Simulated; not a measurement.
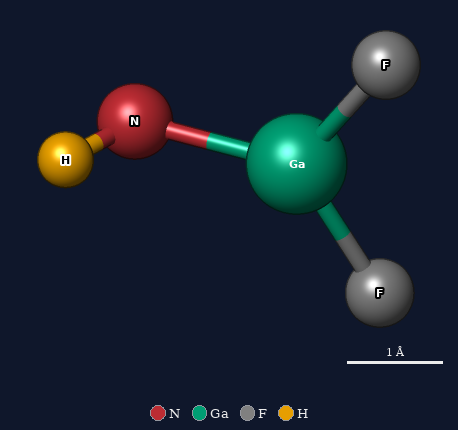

*The structure (ball-and-stick view, seen at a tilt). Sticks mark near contacts.*

Bond lengths as drawn: F–Ga 1.74 Å, Ga–N 1.85 Å and H–N 1.03 Å.

Run report: GaNHF2, single-point calculation

- system: GaNHF2, multiplicity 2
- method: PBE/def2-SVP, UKS

The geometry was optimised with r2SCAN/def2-SVP.

The input
```yaml
crystal:
  periodic: [false, false, false]
  atoms:
    - symbol: "N"
      position_ang: [0.113447, 1.107065, -0.289495]
    - symbol: Ga
      position_ang: [0.392516, -0.684990, 0.077141]
    - symbol: F
      position_ang: [1.805230, -1.256689, 0.919062]
    - symbol: F
      position_ang: [-0.597568, -1.943085, -0.607322]
    - symbol: H
      position_ang: [-0.472124, 1.561599, 0.429913]
basis:
  gaussian: {orbitals: def2-SVP}
magnetization: {spin_polarized: true, initial_magnetization: 1}
hamiltonian: {xc: {name: PBE}}
```

Launched with:
```bash
dft run input.yaml --threads 1 --pin off --max-ram 3480MiB --events-out events.jsonl --progress --plain --runs-dir runs
```

What the program printed
```
Functional definition: PBE
  name "PBE"
  parameter kappa = 0.804
  parameter beta = 0.06672455060314922
  exchange = pbe_x(kappa = kappa, mu = beta*pi^2/3)
  correlation = pbe_c(beta = beta)
881 factors; their error is unknown
mean field evaluation 1: about -59282.8773 eV, gradient 5.0e1 eV
mean field evaluation 2: about -59244.9653 eV, gradient 1.1e2 eV
mean field evaluation 4: about -59291.3186 eV, gradient 4.4e0 eV
mean field evaluation 8: about -59291.4256 eV, gradient 2.0e-1 eV
mean field evaluation 16: about -59291.3752 eV, gradient 4.8e-4 eV
mean field -59291.37521275 eV, -2178.9178499311 hartree, gradient 1.4e-5 eV, S^2 0.753790; 0 other end points of the search recorded, 0 dependent functions left out
reference -59291.37525100 eV, -2178.9178513366 hartree; 29, 28 occupied and 50, 51 virtual orbitals, 881 factors
Total energy: -59291.37525100 eV, -2178.9178513366 hartree
```

Results in brief

| quantity | value |
| --- | --- |
| outcome | converged |
| total energy | −2178.917851 hartree |
| basis functions | 79 |
| ⟨S²⟩ | 0.754 |
| SCF solution under orbital rotations | stable |
| hardware | 1 thread of Arm Neoverse V2, 24 GiB of memory available, shared host |
| wall time | 2.6 s |
| peak memory | 0.12 GiB |
